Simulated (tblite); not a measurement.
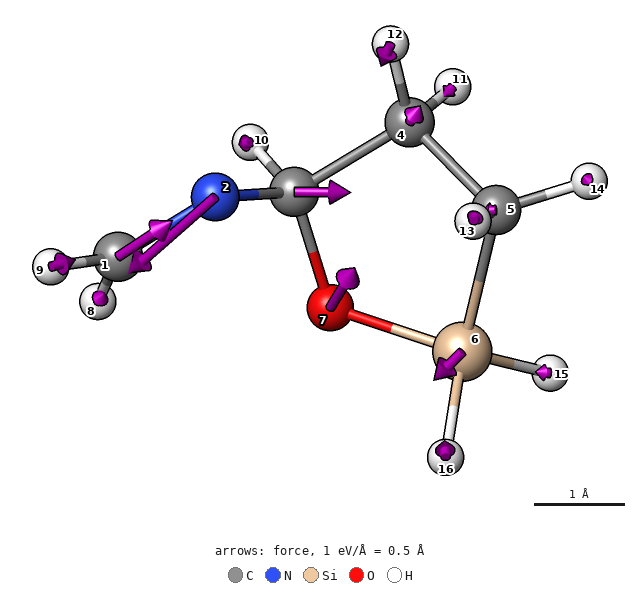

Starting geometry of C4H9NOSi with the computed forces as purple arrows. The picture is a ball-and-stick view, seen face on.

The calculation used tblite 0.8.0, GFN2-xTB geometry optimisation, gas phase. 

> Is this structure relaxed? If not, where do the atoms go?

It isn't relaxed: the largest force vector, on the N atom, is 2.93 eV/Å. The final displacements have little in common with the starting forces (cosine between the two patterns 0.22). Over 89 geometry steps the energy falls by 0.433 eV. The largest move after the best rigid fit is that of an H atom, 1.36 Å. Largest moves by element: H 1.36 Å, N 0.55 Å, C 0.45 Å, O 0.28 Å, Si 0.22 Å. Among the contacts that change: O–Si 1.687 → 1.635 Å, C–O 1.455 → 1.409 Å, C–N 1.290 → 1.251 Å, C–N 1.455 → 1.421 Å. Bond angles that change, for instance: C–N–C 113.1° → 123.0°, C–O–Si 110.6° → 114.7°, N–C–H 109.5° → 106.0°. Among other motions, torsion angles change about C–N by about 60°.

The GFN2-xTB geometry optimisation behind this (16 atoms in its input) took 1.8 s of wall time on one thread of Intel Xeon at 2.5 GHz, with a peak memory of 0.18 GiB. The host was shared with other jobs, which can slow a run.
